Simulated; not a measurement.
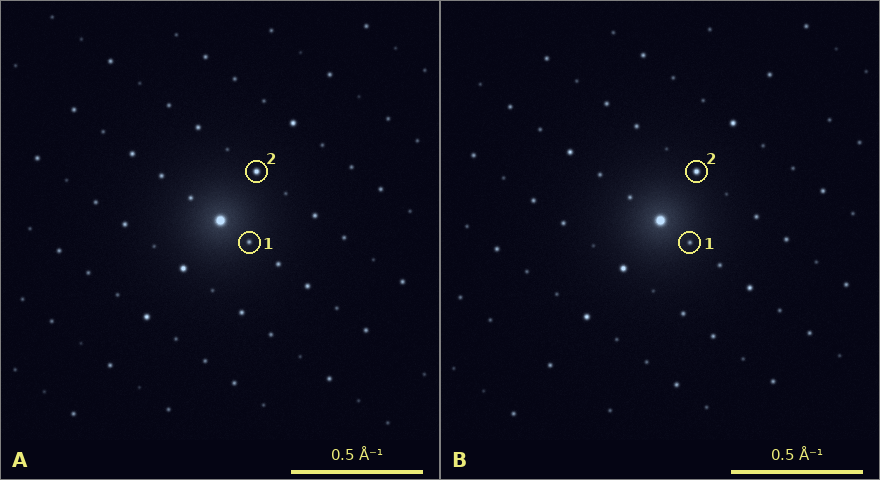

Kinematic electron diffraction patterns (300 kV, B = 0.5 Å², same scale) along [010] of the run's own cell, for the start and the end of one relaxation of Cs3C2 with DFT PBE, scalar-relativistic, plane waves, PAW. k mesh 6×6×10. The start is a generated model structure, and the relaxation ends in the nearest stationary point of its symmetry, not necessarily the ground state. Spot 1 is -1 0 0 and spot 2 is 0 0 1 in both.

Start structure:

```yaml
crystal:
  lattice:
    - [8.04983, 0.00000, 0.00000]
    - [-4.02492, 6.97136, 0.00000]
    - [0.00000, 0.00000, 4.31057]
  atoms:
    - { symbol: Cs, position: [0.38088, 0.38088, 0.50000] }
    - { symbol: Cs, position: [0.61912, 0.00000, 0.50000] }
    - { symbol: Cs, position: [0.00000, 0.61912, 0.50000] }
    - { symbol: C, position: [0.33333, 0.66667, 0.00000] }
    - { symbol: C, position: [0.66667, 0.33333, 0.00000] }
```

> Which pattern belongs to the start structure, and which to the relaxed one?

B is the start: its cell gives d(1) = 6.971 Å, d(2) = 4.311 Å and an angle of 90.0°. A is the relaxed structure, with d(1) = 7.150 Å (+2.6 %), d(2) = 4.308 Å (-0.1 %) and 90.0°.

> Name reflections whose intensity changes strongly on relaxation.

2 0 0 goes from 10 to 20 % of the strongest spot; 3 0 1 goes from 16 to 8.9 % of the strongest spot.

> Summarise the relaxation behind the change.

The volume changed by +5.1 % to 50.86 Å³ an atom; with the mean shift removed, the atoms moved by up to 0.13 Å relative to the cell; the space group stayed P-62m (No. 189); the free energy fell by 2.1 meV an atom. Relaxed cell: a = 8.256 Å, b = 8.256 Å, c = 4.308 Å, α = 90.00°, β = 90.00°, γ = 120.00°.

The PBE cell relaxation behind this (5 atoms in its input) took 5.4 min (wall time) on one thread of Arm Neoverse V2, with a peak memory of 0.72 GiB. The command was `dft run input.yaml --threads 1 --pin off --max-ram 2560MiB --backend cpu --events-out ev --progress --plain --runs-dir out`. The host was shared, so the time is rough. The program was a development build.
